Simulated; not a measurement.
# NaF (001) on TaC(001): work function and capacitance

How does NaF (001) on TaC(001) act as a gate dielectric or work-function layer?

Main program and level: unnamed code; plane-wave DFT, PBE, built-in PAW.

### Step 1. The structure

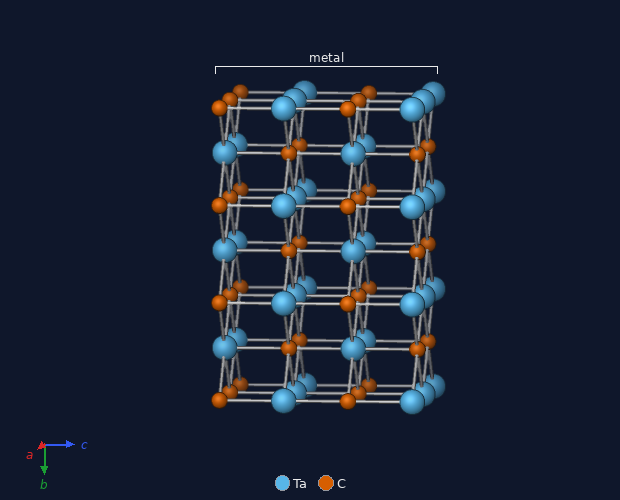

The starting structure, seen from the side, with the c axis across the page (tantalum blue, carbon orange). 2×3×1 cells are drawn. Some periodic images of atoms are drawn too.

The cell holds 8 atoms: 4 Ta and 4 C. Cell: a = 3.274 Å, b = 3.274 Å, c = 24.493 Å, α = 90.0°, β = 90.0°, γ = 90.0°. Vacuum lies along c.

### Step 2. The bare metal

The metal alone, strained to the film's lattice, gives the work function from which the change is counted. The dipole correction removes the false field that a one-sided slab makes across the periodic vacuum, so each face gets a flat vacuum level of its own.

input.yaml reads:

```yaml
crystal:
  lattice:
    - [3.2739044, 0.0, 0.0]
    - [0.0, 3.2739044, 0.0]
    - [0.0, 0.0, 24.4927579271]
  atoms:
    - { symbol: Ta, position: [0.5, 0.5, 0.3674555567] }
    - { symbol: C, position: [0.0, 0.0, 0.3674555567] }
    - { symbol: Ta, position: [0.0, 0.0, 0.4558185189] }
    - { symbol: C, position: [0.5, 0.5, 0.4558185189] }
    - { symbol: Ta, position: [0.5, 0.5, 0.5441814811] }
    - { symbol: C, position: [0.0, 0.0, 0.5441814811] }
    - { symbol: Ta, position: [0.0, 0.0, 0.6325444433] }
    - { symbol: C, position: [0.5, 0.5, 0.6325444433] }
kpoints:
  mp_grid: { grid: [10, 10, 1] }
hamiltonian:
  xc: pbe
scf:
  occupations: { method: fermi_dirac, width: 0.1 }
  convergence: { dr2_threshold: 1.0e-09 }
efield:
  axis: 3
  dipole_correction: true
  ramp_position: 0.97
  ramp_width: 0.06
relax:
  f_tol: 0.005
  max_steps: 90
  constraints: [{ sites: [0, 1, 2, 3] }]
output:
  write_potential: true
  write_density: true
  volumetric_format: npy
```

On the command line:

```
dft run input.yaml --threads 4 --pin off --max-ram 12288MiB --backend cpu --events-out ev --progress --plain --runs-dir out
```

Numbers of over 12 decimals in the logs are rounded to 6 here.

The program printed:

```text
Engine: dft, aarch64-unknown-linux-gnu
Pseudopotentials: kind: paw
Pseudopotential: Ta, paw, valence charge 13, recommended cutoff 420 eV (normal), Ta.paw
Pseudopotential: C, paw, valence charge 4, recommended cutoff 420 eV (normal), C.paw
Functional definition: PBE
  parameter kappa = 0.804
  parameter beta = 0.066725
  exchange = pbe_x(kappa = kappa, mu = beta*pi^2/3)
  correlation = pbe_c(beta = beta)
Crystal: 8 atoms, lattice volume = 262.524 Å³
Basis set: ecut = 420 eV, 5185 PW (Γ), exchange–correlation on 48×48×360 points (8 copies of the dense FFT grid, shifted against one another)
Bands: 42, of which v1, the nominal top of the filled ones, is band 34 counted from 1 (33 counted from 0)
Symmetry: 8 space group operations
k-points: 21 of 100
Non-local potential: Ta, projectors of the file, l = 0: 3, l = 1: 2, l = 2: 2, l = 3: 1
Non-local potential: C, projectors of the file, l = 0: 2, l = 1: 2, l = 2: 1
PAW form: soft (Blöchl's): semilocal exchange-correlation on the pseudo side does not see the compensation charge
PAW one-centre angular grid: Ta, 590 points (default); XC on 64 Gauss nodes
PAW one-centre angular grid: C, 110 points (default); XC on 64 Gauss nodes
Initial density: superposition of atomic densities (neutral atoms: chi_scale 0, normalization atom), corrected by the library's trained network
Initial wavefunctions: pseudopotential atomic-orbital guess
Functional: x = pbe(κ = 0.804, μ = 0.219515), c = pbe(β = 0.066725)
SCF iter   1: F=—  HF=-40734.368860 eV  |F-HF|=—  |Δ(HF+E_count)|=         —  Δρ=2.91e-3  dr2=5.42e-2  ethr=1.77e-3  p=0.000 e·Å  D=7.11e-14 V/Å  ΔV_dip=-0.00 eV  dr2_dipole=7.92e-7  V_vac-E_F(+/−)=3.49/3.49 eV  ⟨swp⟩=8.3  Hψ=4334  notcnv=0
efield: sawtooth ramp at fractional position 0.9700 (set: `efield.ramp_position`, or a place that a band, a saddle search or an elastic batch's reference lends), width 0.0600; the density the first Hamiltonian is built on has a dipole p = 0.000 e·Å; the dipole correction subtracts the counter field D = 7.11e-14 V/Å, which shifts the + side's vacuum level by -0.00 eV against the − side's; the planar-averaged density in the ramp window peaks in size at 1.4e-5 e/Å³
preconditioner: auto → LDOS  [metal: Δε(μ)=0.059 eV  Ē_g=7.321 eV  σ=0.100 eV  W_gap=0.15  n_scr=52 (ndim 8)  ℏωp=13.8 eV  f_vac=0.572  D(μ)=4.04/eV (n_scr^D=12)  β→1.0]
SCF iter   2: F=—  HF=-40734.368848 eV  |F-HF|=—  |Δ(HF+E_count)|=   1.20e-5  Δρ=1.74e-3  dr2=1.04e-2  ethr=7.97e-5  p=-0.000 e·Å  D=-1.49e-5 V/Å  ΔV_dip=0.00 eV  dr2_dipole=4.95e-7  V_vac-E_F(+/−)=3.43/3.43 eV  ⟨swp⟩=2.0  Hψ=1447  notcnv=0
SCF iter   3: F=—  HF=-40734.366900 eV  |F-HF|=—  |Δ(HF+E_count)|=   1.95e-3  Δρ=4.67e-4  dr2=1.25e-3  ethr=1.53e-5  p=-0.000 e·Å  D=-6.52e-6 V/Å  ΔV_dip=0.00 eV  dr2_dipole=1.07e-7  V_vac-E_F(+/−)=3.41/3.41 eV  ⟨swp⟩=2.1  Hψ=1259  notcnv=0
SCF iter   4: F=—  HF=-40734.366792 eV  |F-HF|=—  |Δ(HF+E_count)|=   1.08e-4  Δρ=8.15e-5  dr2=8.30e-5  ethr=1.83e-6  p=-0.000 e·Å  D=-3.13e-6 V/Å  ΔV_dip=0.00 eV  dr2_dipole=1.50e-8  V_vac-E_F(+/−)=3.39/3.39 eV  ⟨swp⟩=2.4  Hψ=1300  notcnv=0
SCF iter   5: F=—  HF=-40734.366770 eV  |F-HF|=—  |Δ(HF+E_count)|=   2.24e-5  Δρ=2.12e-5  dr2=2.66e-6  ethr=1.22e-7  p=-0.000 e·Å  D=-1.27e-6 V/Å  ΔV_dip=0.00 eV  dr2_dipole=4.06e-10  V_vac-E_F(+/−)=3.38/3.38 eV  ⟨swp⟩=2.2  Hψ=1242  notcnv=0
SCF iter   6: F=—  HF=-40734.366997 eV  |F-HF|=—  |Δ(HF+E_count)|=   2.28e-4  Δρ=7.66e-6  dr2=4.87e-7  ethr=3.91e-9  p=-0.000 e·Å  D=-4.38e-7 V/Å  ΔV_dip=0.00 eV  dr2_dipole=4.88e-12  V_vac-E_F(+/−)=3.38/3.38 eV  ⟨swp⟩=2.5  Hψ=1637  notcnv=0
SCF iter   7: F=—  HF=-40734.366997 eV  |F-HF|=—  |Δ(HF+E_count)|=   6.94e-8  Δρ=3.79e-6  dr2=6.78e-8  ethr=7.17e-10  p=-0.000 e·Å  D=-1.20e-7 V/Å  ΔV_dip=0.00 eV  dr2_dipole=2.96e-12  V_vac-E_F(+/−)=3.38/3.38 eV  ⟨swp⟩=3.3  Hψ=1931  notcnv=0
SCF iter   8: F=—  HF=-40734.366997 eV  |F-HF|=—  |Δ(HF+E_count)|=   1.02e-8  Δρ=9.07e-7  dr2=3.13e-9  ethr=9.98e-11  p=-0.000 e·Å  D=-2.62e-8 V/Å  ΔV_dip=0.00 eV  dr2_dipole=1.67e-12  V_vac-E_F(+/−)=3.37/3.37 eV  ⟨swp⟩=2.1  Hψ=1509  notcnv=0
SCF iter   9: F=-40734.366997 eV  HF=-40734.366997 eV  |F-HF|=2.18e-10  |Δ(HF+E_count)|=   6.65e-9  Δρ=2.16e-7  dr2=1.30e-10  ethr=1.47e-12  p=-0.000 e·Å  D=-1.17e-8 V/Å  ΔV_dip=0.00 eV  dr2_dipole=3.22e-12  V_vac-E_F(+/−)=3.37/3.37 eV  ⟨swp⟩=10.3  Hψ=6372  notcnv=0
SCF 1 converged in 9 iterations: F = -40734.366997 eV  dr2 = 1.30e-10
  greatest PAW one-centre occupation: 0.999 electrons in one spin orbital (limit 2), on the Ta atom at site 2 (counted from 0), in its partial waves of l = 0
relax step   1: F+E_penalty+E_count = -40734.36699735 eV  Δ(F+E_penalty+E_count) = +0.000e0 eV  max|allowed force component| = 2.229e0 eV/Å  Δτ_max = 0.0000 Å  (9 SCF iters, accepted)
Initial density: handed on by an earlier stage of this run
Initial wavefunctions: those handed on with the density
iter 1 solved again at ethr=1.79e-3 eV; its pass at ethr=3.10e-3 eV (dr2=1.22e0 eV) is discarded
SCF iter   1: F=—  HF=-40734.541415 eV  |F-HF|=—  |Δ(HF+E_count)|=         —  Δρ=8.49e-3  dr2=1.25e0  ethr=1.79e-3  p=0.000 e·Å  D=6.80e-7 V/Å  ΔV_dip=-0.00 eV  dr2_dipole=5.25e-1  V_vac-E_F(+/−)=3.45/3.45 eV  ⟨swp⟩=1.1  Hψ=3468  notcnv=0
efield: sawtooth ramp at fractional position 0.9700 (set: `efield.ramp_position`, or a place that a band, a saddle search or an elastic batch's reference lends), width 0.0600; the density the first Hamiltonian is built on has a dipole p = 0.000 e·Å; the dipole correction subtracts the counter field D = 6.80e-7 V/Å, which shifts the + side's vacuum level by -0.00 eV against the − side's; the planar-averaged density in the ramp window peaks in size at 3.9e-6 e/Å³
preconditioner: auto → LDOS  [metal: Δε(μ)=0.082 eV  Ē_g=7.354 eV  σ=0.100 eV  W_gap=0.20  n_scr=52 (ndim 8)  ℏωp=13.8 eV  f_vac=0.577  D(μ)=3.30/eV (n_scr^D=10)  β→1.0]
SCF iter   2: F=—  HF=-40734.473249 eV  |F-HF|=—  |Δ(HF+E_count)|=   6.82e-2  Δρ=3.79e-3  dr2=4.32e-2  ethr=1.79e-3  p=-0.037 e·Å  D=-2.56e-2 V/Å  ΔV_dip=0.63 eV  dr2_dipole=2.10e-4  V_vac-E_F(+/−)=3.90/3.28 eV  ⟨swp⟩=2.8  Hψ=1423  notcnv=0
SCF iter   3: F=—  HF=-40734.460128 eV  |F-HF|=—  |Δ(HF+E_count)|=   1.31e-2  Δρ=1.14e-3  dr2=5.29e-3  ethr=6.35e-5  p=-0.034 e·Å  D=-2.38e-2 V/Å  ΔV_dip=0.58 eV  dr2_dipole=5.79e-4  V_vac-E_F(+/−)=3.89/3.31 eV  ⟨swp⟩=3.0  Hψ=1763  notcnv=0
SCF iter   4: F=—  HF=-40734.458846 eV  |F-HF|=—  |Δ(HF+E_count)|=   1.28e-3  Δρ=2.10e-4  dr2=3.57e-4  ethr=7.78e-6  p=-0.037 e·Å  D=-2.53e-2 V/Å  ΔV_dip=0.62 eV  dr2_dipole=9.06e-5  V_vac-E_F(+/−)=3.92/3.30 eV  ⟨swp⟩=2.0  Hψ=1272  notcnv=0
[...]
SCF iter   6: F=—  HF=-40734.588093 eV  |F-HF|=—  |Δ(HF+E_count)|=   2.34e-4  Δρ=8.01e-6  dr2=4.62e-7  ethr=3.44e-9  p=-0.021 e·Å  D=-1.46e-2 V/Å  ΔV_dip=0.36 eV  dr2_dipole=1.36e-9  V_vac-E_F(+/−)=3.66/3.30 eV  ⟨swp⟩=2.3  Hψ=1643  notcnv=0
SCF iter   7: F=—  HF=-40734.588093 eV  |F-HF|=—  |Δ(HF+E_count)|=   2.16e-8  Δρ=2.18e-6  dr2=2.13e-8  ethr=6.80e-10  p=-0.021 e·Å  D=-1.46e-2 V/Å  ΔV_dip=0.36 eV  dr2_dipole=2.12e-9  V_vac-E_F(+/−)=3.66/3.30 eV  ⟨swp⟩=3.0  Hψ=1828  notcnv=0
SCF iter   8: F=—  HF=-40734.588093 eV  |F-HF|=—  |Δ(HF+E_count)|=   3.05e-8  Δρ=6.23e-7  dr2=1.72e-9  ethr=3.14e-11  p=-0.021 e·Å  D=-1.46e-2 V/Å  ΔV_dip=0.36 eV  dr2_dipole=5.87e-11  V_vac-E_F(+/−)=3.66/3.30 eV  ⟨swp⟩=2.3  Hψ=1669  notcnv=0
SCF iter   9: F=-40734.588093 eV  HF=-40734.588093 eV  |F-HF|=2.40e-10  |Δ(HF+E_count)|=   3.47e-9  Δρ=1.66e-7  dr2=9.16e-11  ethr=1.47e-12  p=-0.021 e·Å  D=-1.46e-2 V/Å  ΔV_dip=0.36 eV  dr2_dipole=8.30e-12  V_vac-E_F(+/−)=3.66/3.30 eV  ⟨swp⟩=9.6  Hψ=6056  notcnv=0
SCF 3 converged in 9 iterations: F = -40734.588093 eV  dr2 = 9.16e-11
relax step   3: F+E_penalty+E_count = -40734.58809333 eV  Δ(F+E_penalty+E_count) = -1.290e-1 eV  max|allowed force component| = 4.264e-1 eV/Å  Δτ_max = 0.0768 Å  (9 SCF iters, accepted)
[...]
relax step   4: F+E_penalty+E_count = -40734.59648979 eV  Δ(F+E_penalty+E_count) = -8.396e-3 eV  max|allowed force component| = 1.285e-1 eV/Å  Δτ_max = 0.0285 Å  (8 SCF iters, accepted)
[...]
relax step   5: F+E_penalty+E_count = -40734.59769481 eV  Δ(F+E_penalty+E_count) = -1.205e-3 eV  max|allowed force component| = 2.380e-2 eV/Å  Δτ_max = 0.0150 Å  (7 SCF iters, accepted)
SCF iter   1: F=—  HF=-40734.597546 eV  |F-HF|=—  |Δ(HF+E_count)|=         —  Δρ=1.09e-4  dr2=6.20e-5  ethr=1.12e-6  p=-0.025 e·Å  D=-1.71e-2 V/Å  ΔV_dip=0.42 eV  dr2_dipole=7.52e-6  V_vac-E_F(+/−)=3.70/3.28 eV  ⟨swp⟩=2.0  Hψ=1474  notcnv=0
efield: sawtooth ramp at fractional position 0.9700 (set: `efield.ramp_position`, or a place that a band, a saddle search or an elastic batch's reference lends), width 0.0600; the density the first Hamiltonian is built on has a dipole p = -0.025 e·Å; the dipole correction subtracts the counter field D = -1.71e-2 V/Å, which shifts the + side's vacuum level by +0.42 eV against the − side's; the planar-averaged density in the ramp window peaks in size at 4.6e-6 e/Å³
preconditioner: auto → LDOS  [metal: Δε(μ)=0.090 eV  Ē_g=7.338 eV  σ=0.100 eV  W_gap=0.22  n_scr=52 (ndim 8)  ℏωp=13.8 eV  f_vac=0.572  D(μ)=3.35/eV (n_scr^D=10)  β→1.0]
SCF iter   2: F=—  HF=-40734.597505 eV  |F-HF|=—  |Δ(HF+E_count)|=   4.06e-5  Δρ=7.00e-5  dr2=2.68e-5  ethr=9.12e-8  p=-0.024 e·Å  D=-1.69e-2 V/Å  ΔV_dip=0.41 eV  dr2_dipole=5.85e-8  V_vac-E_F(+/−)=3.69/3.28 eV  ⟨swp⟩=3.1  Hψ=1800  notcnv=0
SCF iter   3: F=—  HF=-40734.597498 eV  |F-HF|=—  |Δ(HF+E_count)|=   7.00e-6  Δρ=1.11e-5  dr2=7.50e-7  ethr=3.94e-8  p=-0.025 e·Å  D=-1.69e-2 V/Å  ΔV_dip=0.41 eV  dr2_dipole=6.37e-8  V_vac-E_F(+/−)=3.69/3.28 eV  ⟨swp⟩=2.1  Hψ=1447  notcnv=0
SCF iter   4: F=—  HF=-40734.597735 eV  |F-HF|=—  |Δ(HF+E_count)|=   2.37e-4  Δρ=2.55e-6  dr2=2.48e-8  ethr=1.10e-9  p=-0.025 e·Å  D=-1.69e-2 V/Å  ΔV_dip=0.41 eV  dr2_dipole=8.24e-10  V_vac-E_F(+/−)=3.69/3.28 eV  ⟨swp⟩=3.0  Hψ=1752  notcnv=0
SCF iter   5: F=—  HF=-40734.597735 eV  |F-HF|=—  |Δ(HF+E_count)|=   3.50e-8  Δρ=7.66e-7  dr2=2.49e-9  ethr=3.65e-11  p=-0.025 e·Å  D=-1.69e-2 V/Å  ΔV_dip=0.41 eV  dr2_dipole=1.51e-10  V_vac-E_F(+/−)=3.69/3.28 eV  ⟨swp⟩=3.0  Hψ=1782  notcnv=0
SCF iter   6: F=-40734.597735 eV  HF=-40734.597735 eV  |F-HF|=8.44e-10  |Δ(HF+E_count)|=   8.57e-9  Δρ=2.82e-7  dr2=4.22e-10  ethr=1.47e-12  p=-0.025 e·Å  D=-1.69e-2 V/Å  ΔV_dip=0.41 eV  dr2_dipole=3.60e-15  V_vac-E_F(+/−)=3.69/3.28 eV  ⟨swp⟩=9.3  Hψ=6087  notcnv=0
SCF 6 converged in 6 iterations: F = -40734.597735 eV  dr2 = 4.22e-10
relax step   6: F+E_penalty+E_count = -40734.59773490 eV  Δ(F+E_penalty+E_count) = -4.008e-5 eV  max|allowed force component| = 2.701e-3 eV/Å  Δτ_max = 0.0025 Å  (6 SCF iters, accepted)
NSCF: frozen V_eff on 21 k-points
the band table was solved once a step of the walk had ended and its energy, with any forces and stress, was formed, with the checks that follow a solve (4228 applications of the Hamiltonian). They found nothing against the state; the energy, forces and stress were not computed again (output.eigenvalues in the input reference)
WARN: The output density's exchange-correlation potential varies sharply where the density is thin. Do not read a vacuum level from v_tot or v_xc, or from such a field of the output density. On a cell that repeats whose density bears no net charge and no dipole along the vacuum's axis use v_es (v_loc + v_h of the components); under efield.dipole_correction with no amplitude use v_es + v_field, which holds any externa [...]
SCF converged after 6 iterations
Free energy (F): -40734.597735 eV
Harris-Foulkes:  -40734.597735 eV  (|F-HF|=8.44e-10)
Internal energy: -40734.483597 eV  (E = F + TS)
E sigma→0 (E₀):  -40734.540666 eV
Entropy (-TS):   -0.114138 eV (-14.267 meV/atom)
Fermi energy:    4.507359 eV
Dipole field:    D = -0.016899 V/Å  (p = -0.024517 e·Å, saw-weighted, corrected)
Work function:   Φ+ = 3.6929 eV   Φ− = 3.2790 eV
Levels:          The Fermi level and band energies are counted from a zero that moves with the ramp; work functions are not
--- Per-component energies (eV) ---
  E_band       = -1300.076016
  E_kinetic    = 1799.423093
  E_local      = -70210.591647  (includes V_loc(G=0)·N_el)
  E_nonlocal   = 160.909429
  E_hartree    = 34237.333076
  E_xc         = -1061.764896
  E_vxc        = -1048.713172  (∫ρ·V_xc dr)
  E_paw        = -33980.533756  (= ΣΔE_a)
  E_vpaw       = -475.772047  (= ΣTr[D̂ρ^β])
  E_aug_tail   = 0.000623  (compensation charges beyond the density's cutoff)
  E_efield     = 0.000207  (sawtooth field / dipole correction)
  E_vefield    = 0.003690  (∫n·V_field dr)
  E_ewald      = 28320.740274
  E_smearing   = -0.114138  (= −TS)
  E_closure    = -0.000000  (closes the sum)
  Σ components = -40734.597735   (vs F -40734.597735, Δ=0.00e0)
--- Forces (eV/Å), atoms counted from 1 ---
  atom   1  Ta     0.00000000     0.00000000     2.48448510
  atom   2  C      0.00000000     0.00000000    -1.71718325
  atom   3  Ta    -0.00000000     0.00000000     0.95542546
  atom   4  C      0.00000000     0.00000000    -1.72134819
  atom   5  Ta     0.00000000     0.00000000    -0.00270102
  atom   6  C      0.00000000     0.00000000     0.00075480
  atom   7  Ta     0.00000000     0.00000000    -0.00062046
  atom   8  C     -0.00000000     0.00000000     0.00118508
  max |Σ_I F_I| component: 2.49e-6 eV/Å
--- Band table (eV; the first three rows and the last of 21) ---
  k-point 0: bands = [... 30 lower, 2.4931, 2.6387, 2.6387, 3.3862, 3.8306, 3.8306, 4.6042, 4.6189, ... 4 higher]
  k-point 1: bands = [... 30 lower, 2.3302, 2.5740, 2.9744, 3.0154, 3.3049, 4.1308, 4.2136, 4.4446, ... 4 higher]
  k-point 2: bands = [... 30 lower, 1.5616, 1.9021, 3.2745, 3.6987, 3.9501, 4.2007, 4.5627, 4.7050, ... 4 higher]
  k-point 20: bands = [... 30 lower, 2.4438, 2.4438, 2.7366, 3.0824, 4.7881, 4.7881, 6.6657, 6.9136, ... 4 higher]
--- Relaxed structure (6 steps of the walk, 6 accepted, 0 SCFs on fresh bases) ---
  F+E_penalty+E_count = -40734.59773490 eV   max|allowed force component| = 2.701e-3 eV/Å
  atoms:
    - { symbol: Ta, position: [0.5, 0.5, 0.367456] }
    - { symbol: C, position: [0.0, 0.0, 0.367456] }
    - { symbol: Ta, position: [0.0, 0.0, 0.455819] }
    - { symbol: C, position: [0.5, 0.5, 0.455819] }
    - { symbol: Ta, position: [0.5, 0.5, 0.543865] }
    - { symbol: C, position: [0, 0.0, 0.547492] }
    - { symbol: Ta, position: [0, 0.0, 0.630871] }
    - { symbol: C, position: [0.5, 0.5, 0.637679] }
```

Run time: 33 s. Hardware: 4 threads of Arm Neoverse V1, shared host; peak memory 0.63 GiB.

The steps of the relaxation:

| step | energy less that of the first step (eV) | largest force component (eV/Å) |
| --- | --- | --- |
| 1 | 0.0000 | 2.2288 |
| 2 | -0.0921 | 2.1070 |
| 3 | -0.2211 | 0.4264 |
| 4 | -0.2295 | 0.1285 |
| 5 | -0.2307 | 0.0238 |
| 6 | -0.2307 | 0.0027 |

Forces are held to the 8 operations that the run works with; a distortion that breaks them can't arise in this run.

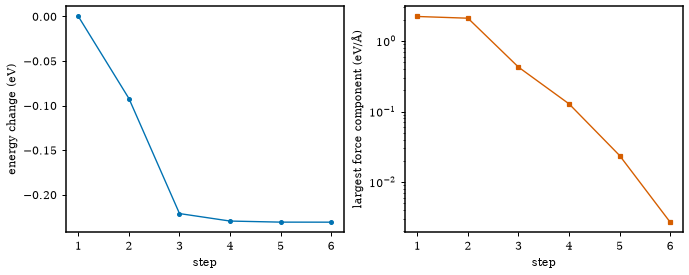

Energy and largest force along the relaxation.

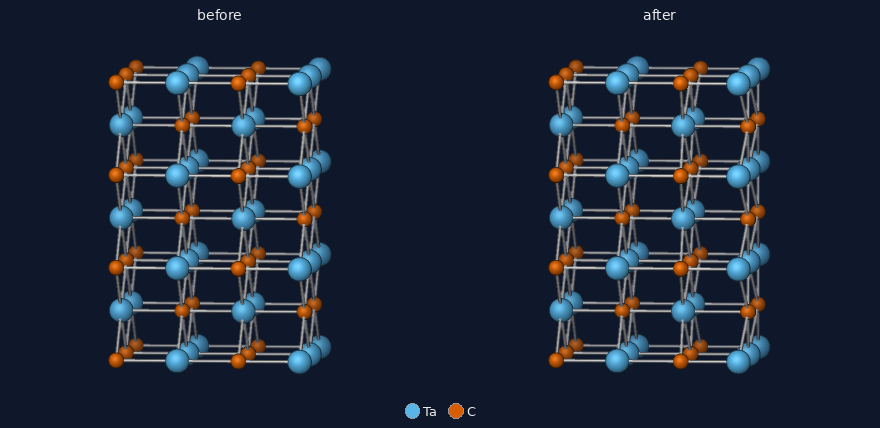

The structure before and after the relaxation, drawn at the same scale.

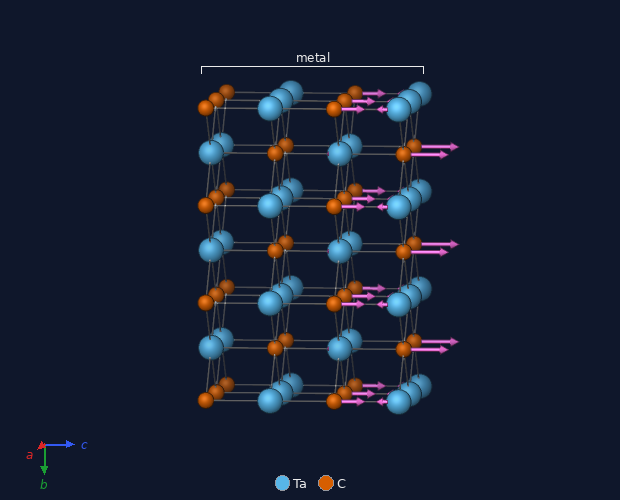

Displacements in the relaxation, exaggerated; the longest in the cell stands for 0.13 Å. 2×3×1 cells are drawn. Some periodic images of atoms are drawn too.

The atoms that moved most (Å):

| atom | dx | dy | dz | length |
| --- | --- | --- | --- | --- |
| C8 | 0.000 | 0.000 | 0.126 | 0.126 |
| C6 | 0.000 | 0.000 | 0.081 | 0.081 |
| Ta7 | 0.000 | 0.000 | -0.041 | 0.041 |
| Ta5 | 0.000 | 0.000 | -0.008 | 0.008 |

Final coordinates:

```cif
data_structure
_symmetry_space_group_name_H-M 'P 1'
_symmetry_Int_Tables_number 1
_cell_length_a 3.2739
_cell_length_b 3.2739
_cell_length_c 24.4928
_cell_angle_alpha 90.000
_cell_angle_beta 90.000
_cell_angle_gamma 90.000
_cell_volume 262.52
loop_
_atom_site_label
_atom_site_type_symbol
_atom_site_fract_x
_atom_site_fract_y
_atom_site_fract_z
_atom_site_occupancy
Ta1 Ta 0.50000 0.50000 0.36746 1
C2 C 0.00000 0.00000 0.36746 1
Ta3 Ta 0.00000 0.00000 0.45582 1
C4 C 0.50000 0.50000 0.45582 1
Ta5 Ta 0.50000 0.50000 0.54387 1
C6 C 0.00000 0.00000 0.54749 1
Ta7 Ta 0.00000 0.00000 0.63087 1
C8 C 0.50000 0.50000 0.63768 1
```

This step gave:

* energy at zero smearing: -40734.5407 eV
* work function, upper face: 3.693 eV
* work function, lower face: 3.279 eV
* dipole along the normal: -0.02452 e·Å
* step between the vacuum levels: 0.4139 eV

Running mean over 2.164 and then 2.315 Å of the planar mean; the ramp of the sawtooth is left out. Electron's electrostatic potential energy less the Fermi level against z:

| z (Å) | electron's electrostatic potential energy less the Fermi level (eV) |
| --- | --- |
| 3 | 3.28 |
| 4 | 3.28 |
| 5 | 3.26 |
| 6 | 3.02 |
| 7 | 0.732 |
| 8 | -4.94 |
| 9 | -10.1 |
| 10 | -11.7 |
| 11 | -11.9 |
| 12 | -11.9 |
| 13 | -11.9 |
| 14 | -11.9 |
| 15 | -11.3 |
| 16 | -7.64 |
| 17 | -1.54 |
| 18 | 2.81 |
| 19 | 3.63 |
| 20 | 3.69 |
| 21 | 3.69 |

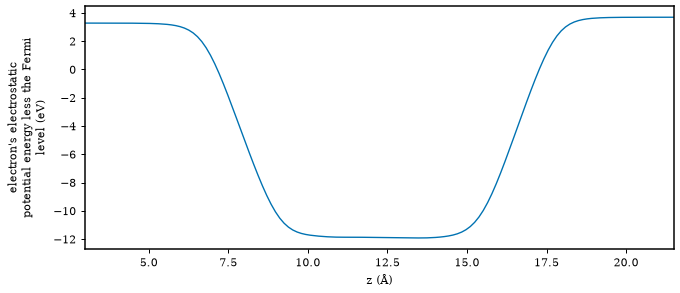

Electron's electrostatic potential energy less the Fermi level, plotted against z.

The relaxation took 6 steps and lowered the energy by 0.23 eV; the largest force on the free atoms ends at 0.0027 eV/Å.

The work function of the upper face is 3.69 eV.

(Continued in part 2 of 6.)

[Logs are printed without paths, hosts, clocks, repeated set-up lines and the standing remarks that a program may print on its own settings, such as how far it seeks lower states.]

[Hosts, paths, dates, database ids (printed as entryN), source tags and the programs' standing remarks are cut or masked in the printed files.]

[Maps of the electrostatic potential energy from the program leave out the sawtooth potential of an applied field or a dipole correction, so their vacuum need not be flat; planar profiles and work functions include it.]
